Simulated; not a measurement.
## Run report: Y, single-point calculation

The run: single-point calculation of Y (Fm-3m, 1 atom in the cell). Method and program: DFT, PBEsol, PAW with the program's default frozen-core files, scalar-relativistic, no spin polarisation.

Its volume is 0.78 times that of the source entry. It belongs to a series of runs on one base structure; here: volume scaled by 0.784, to set the pressure. Figures and captions count atoms from 1; the log counts them from 0 in places.

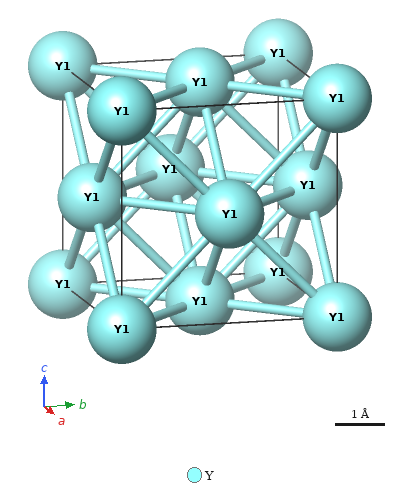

*The structure (ball-and-stick view of the cell 4 times as large as that of the calculation, set on its symmetry axes, seen slightly off an axis; atoms are numbered from 1 in the order of the input). An atom can appear more than once, as a periodic image.*

Results in brief

```csv
quantity,value
outcome,converged
space group (tolerance 0.01 Å),Fm-3m (225)
electrons treated,11
free energy,−3794.8003 eV
Fermi energy,13.142 eV
pressure,14.86 GPa
largest force (length of the vector),under 0.001 eV/Å
hardware,"1 thread of Arm Neoverse V2, 112 GiB of memory available, shared host"
wall time,2.1 s
peak memory,0.28 GiB
```

The cell is under a pressure of 14.9 GPa at this level, so it is not at its equilibrium volume.

Input
```yaml
crystal:
  lattice:
    - [0.0, 2.2958180281, 2.2958180281]
    - [2.2958180281, 0.0, 2.2958180281]
    - [2.2958180281, 2.2958180281, 0.0]
  atoms:
    - { symbol: "Y", position: [0.0, 0.0, 0.0] }
kpoints:
  mp_grid: { grid: [14, 14, 14] }
scf:
  occupations: { method: fermi_dirac, width: 0.05 }
hamiltonian:
  xc: pbesol
  pseudopotentials: { kind: paw }
output:
  forces: true
  stress: true
  eigenvalues: true
  write_density: true
  write_potential: true
  elf: true
  volumetric_format: npy
```

Command:
```bash
dft run input.yaml --threads 1 --pin off --max-ram 3584MiB --backend cpu --events-out ev --progress --plain --runs-dir out
```

The program's output
```
Engine: dft, aarch64-unknown-linux-gnu
Pseudopotentials: kind: paw
Pseudopotential: Y, paw, valence charge 11, recommended cutoff 420 eV (normal), Y.paw
Functional definition: PBEsol
  exchange = pbesol_x
  correlation = pbesol_c
Crystal: 1 atoms, lattice volume = 24.202 Å³
Basis set: ecut = 420 eV, 459 PW (Γ), exchange–correlation on 48×48×48 points (8 copies of the dense FFT grid, shifted against one another)
Bands: 10, of which v1, the nominal top of the filled ones, is band 6 counted from 1 (5 counted from 0)
Symmetry: 48 space group operations
Space group: Fm-3m (ITA 225), of the structure as read, at distance tolerance 2.9e-5 Å
k-points: 104 of 2744
Non-local potential: Y, projectors of the file, l = 0: 3, l = 1: 2, l = 2: 2, l = 3: 1
PAW form: soft (Blöchl's): semilocal exchange-correlation on the pseudo side does not see the compensation charge
PAW frozen core: Y, regenerated for the run's functional, and the local potential with it (the file was generated under x = pbe(κ = 0.804, μ = 0.2195149727645171), c = pbe(β = 0.06672455060314922))
PAW one-centre angular grid: Y, 590 points (default); XC on 64 Gauss nodes
Initial density: superposition of atomic densities (neutral atoms: chi_scale 0, normalization atom), corrected by the library's trained network
Initial wavefunctions: pseudopotential atomic-orbital guess
Functional: x = pbesol(κ = 0.804, μ = 0.12345679012345678), c = pbesol(β = 0.046)
SCF iter   1: F=—  HF=-3794.800494 eV  |F-HF|=—  |Δ(HF+E_count)|=         —  Δρ=2.97e-3  dr2=1.18e-3  ethr=1.77e-3  ⟨swp⟩=5.1  Hψ=6099  notcnv=0
preconditioner: auto → none  [metal: Δε(μ)=0.036 eV  Ē_g=5.549 eV  σ=0.050 eV  W_gap=0.17  n_scr=8 (ndim 8)  ℏωp=13.1 eV  f_vac=0.000  D(μ)=1.04/eV (n_scr^D=14)  sad-step TF]
SCF iter   2: F=—  HF=-3794.800378 eV  |F-HF|=—  |Δ(HF+E_count)|=   1.16e-4  Δρ=1.58e-3  dr2=3.38e-4  ethr=1.08e-5  ⟨swp⟩=2.4  Hψ=2265  notcnv=0
SCF iter   3: F=—  HF=-3794.800343 eV  |F-HF|=—  |Δ(HF+E_count)|=   3.55e-5  Δρ=1.63e-4  dr2=6.50e-6  ethr=3.07e-6  ⟨swp⟩=2.3  Hψ=1440  notcnv=0
SCF iter   4: F=—  HF=-3794.800341 eV  |F-HF|=—  |Δ(HF+E_count)|=   1.73e-6  Δρ=1.82e-5  dr2=2.74e-8  ethr=5.91e-8  ⟨swp⟩=2.0  Hψ=1604  notcnv=0
iter 5 did not close the SCF: its close was put off for the readings that it lacked (scf_convergence_deferred on its scf_iter line)
SCF iter   5: F=-3794.800341 eV  HF=-3794.800341 eV  |F-HF|=5.53e-9  |Δ(HF+E_count)|=   6.11e-8  Δρ=6.04e-6  dr2=7.68e-9  ethr=2.49e-10  ⟨swp⟩=2.1  Hψ=1245  notcnv=0
SCF iter   6: F=-3794.800341 eV  HF=-3794.800341 eV  |F-HF|=9.09e-13  |Δ(HF+E_count)|=   3.39e-9  Δρ=2.25e-7  dr2=6.15e-12  ethr=6.98e-11  ⟨swp⟩=4.7  Hψ=4773  notcnv=0
the search or the solves at the SCF's close seem to have found levels that the self-consistency loop had missed (the run counts 1). By its estimate they hold under 1e-12 electrons; where the run keeps them, the occupations were computed again with them
SCF 1 converged in 6 iterations: F = -3794.800341 eV  dr2 = 6.15e-12
  greatest PAW one-centre occupation: 0.993 electrons in one spin orbital (limit 2), on the Y atom at site 0 (counted from 0), in its partial waves of l = 0
SCF converged after 6 iterations
Free energy (F): -3794.800341 eV
Harris-Foulkes:  -3794.800341 eV  (|F-HF|=9.09e-13)
Internal energy: -3794.791472 eV  (E = F + TS)
E sigma→0 (E₀):  -3794.795906 eV
Entropy (-TS):   -0.008869 eV (-8.869 meV/atom)
Fermi energy:    13.142036 eV
--- Per-component energies (eV) ---
  E_band       = -74.340361
  E_kinetic    = 310.953643
  E_local      = -500.396500  (includes V_loc(G=0)·N_el)
  E_nonlocal   = 52.842811
  E_hartree    = 159.240227
  E_xc         = -173.833890
  E_vxc        = -201.038927  (∫ρ·V_xc dr)
  E_paw        = -2773.853225  (= ΣΔE_a)
  E_vpaw       = -55.181798  (= ΣTr[D̂ρ^β])
  E_aug_tail   = 0.000002  (compensation charges beyond the density's cutoff)
  E_ewald      = -869.893313
  E_core_change = 0.148773  (= ΣΔE_core)
  E_smearing   = -0.008869  (= −TS)
  E_closure    = -0.000000  (closes the sum)
  Σ components = -3794.800341   (vs F -3794.800341, Δ=0.00e0)
--- Forces (eV/Å), atoms counted from 1 ---
  atom   1  Y     -0.00000000    -0.00000000     0.00000000
  max |Σ_I F_I| component: 3.70e-32 eV/Å
--- Stress (GPa, compression-positive) ---
       14.857872       0.000000       0.000000
       -0.000000      14.857872      -0.000000
        0.000000       0.000000      14.857872
  P = ⅓ Tr σ = 14.8579 GPa (148.579 kbar)
--- Band table (eV; the first three rows and the last of 104) ---
  k-point 0: bands = ["-28.7912", "-8.1341", "-8.1341", "-8.1341", "8.2055", "15.2271", "15.2271", "15.2271", "18.0893", "18.0893"]
  k-point 1: bands = ["-28.7803", "-8.2139", "-8.1432", "-8.1432", "8.3852", "15.0263", "15.3116", "15.3116", "17.9758", "17.9758"]
  k-point 2: bands = ["-28.7493", "-8.4324", "-8.1686", "-8.1686", "8.8848", "14.5722", "15.5047", "15.5047", "17.7682", "17.7682"]
  k-point 103: bands = ["-28.4884", "-9.1691", "-8.9824", "-8.6710", "11.9065", "13.1481", "14.2019", "16.7331", "20.8866", "23.0156"]
```

File rho_z.tsv
```
# z_ang	rho[e/angstrom^3]
# format = dft-planar-average/11
# lattice	0.000000000	2.295818028	2.295818028
# lattice	2.295818028	0.000000000	2.295818028
# lattice	2.295818028	2.295818028	0.000000000
# sites	1
# site	39	0.000000000	0.000000000	0.000000000
0.000000	8.612853e-1
0.135282	8.479436e-1
0.270565	8.053710e-1
0.405847	7.302802e-1
0.541129	6.267211e-1
0.676412	5.088353e-1
0.811694	3.953540e-1
0.946977	3.011843e-1
1.082259	2.327189e-1
1.217541	1.885348e-1
1.352824	1.630427e-1
1.488106	1.503248e-1
1.623388	1.465054e-1
1.758671	1.503248e-1
1.893953	1.630427e-1
2.029236	1.885348e-1
2.164518	2.327189e-1
2.299800	3.011843e-1
2.435083	3.953540e-1
2.570365	5.088353e-1
2.705647	6.267211e-1
2.840930	7.302802e-1
2.976212	8.053710e-1
3.111495	8.479436e-1
```

File v_z.tsv
```
# z_ang	v_es[eV]	v_tot[eV]
# format = dft-planar-average/11
# xc	pbesol
# density_cutoff_ev	1680
# datasets	Y=:simpson_from_first_knot:soft:shift=-662426
# lattice	0.000000000	2.295818028	2.295818028
# lattice	2.295818028	0.000000000	2.295818028
# lattice	2.295818028	2.295818028	0.000000000
# sites	1
# site	39	0.000000000	0.000000000	0.000000000
0.000000	-3.336695e0	-1.670230e1
0.135282	-3.060737e0	-1.634008e1
0.270565	-2.239835e0	-1.526462e1
0.405847	-8.992708e-1	-1.351254e1
0.541129	9.041123e-1	-1.116735e1
0.676412	3.063662e0	-8.383278e0
0.811694	5.404809e0	-5.389996e0
0.946977	7.685329e0	-2.485034e0
1.082259	9.639502e0	1.441278e-2
1.217541	1.107784e1	1.876675e0
1.352824	1.198130e1	3.047159e0
1.488106	1.246966e1	3.647645e0
1.623388	1.263029e1	3.830249e0
1.758671	1.246966e1	3.647645e0
1.893953	1.198130e1	3.047159e0
2.029236	1.107784e1	1.876675e0
2.164518	9.639502e0	1.441278e-2
2.299800	7.685329e0	-2.485034e0
2.435083	5.404809e0	-5.389996e0
2.570365	3.063662e0	-8.383278e0
2.705647	9.041123e-1	-1.116735e1
2.840930	-8.992708e-1	-1.351254e1
2.976212	-2.239835e0	-1.526462e1
3.111495	-3.060737e0	-1.634008e1
```

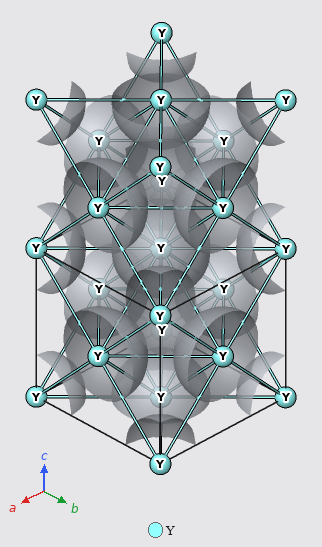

*Isosurface of the valence electron density at 0.2 e/Å³ (grey), seen at an oblique angle. Sticks mark near contacts. The outline is the cell set on symmetry axes.*

At this value the density breaks into separate islands; it holds about 80 % of the electrons treated as valence (semicore included). It is pinched off along the Y–Y (3.25 Å) contacts. On the grid the lowest density along these lines, outside the cores, is 0.14 e/Å³ (Y–Y, 3.25 Å). Core electrons are frozen (PAW), so the fields are smoothed inside the atomic spheres.

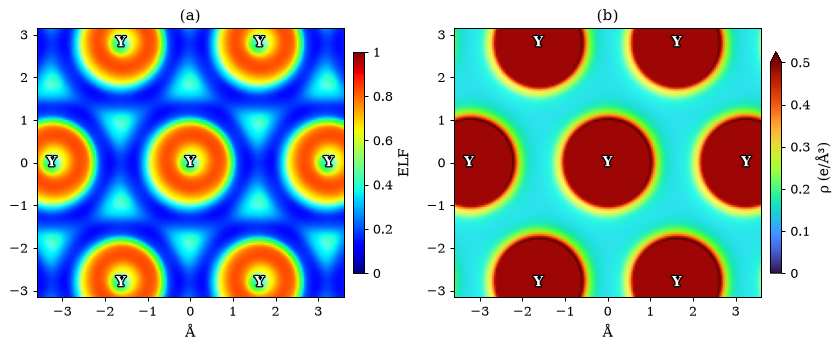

*(a) electron localisation function; (b) valence electron density on the (111) plane of the conventional cell.*

Atoms in the plane: Y. Y–Y (3.25 Å): ρ at the midpoint is about 0.14 e/Å³; the ELF is about 0.15 at the midpoint (no localised pair between them). Away from the nuclei the density in this plane falls to 0.14 e/Å³ at its lowest. The strong features right at Y lie inside the PAW spheres (semicore, d or f shells) and say nothing about bonding.
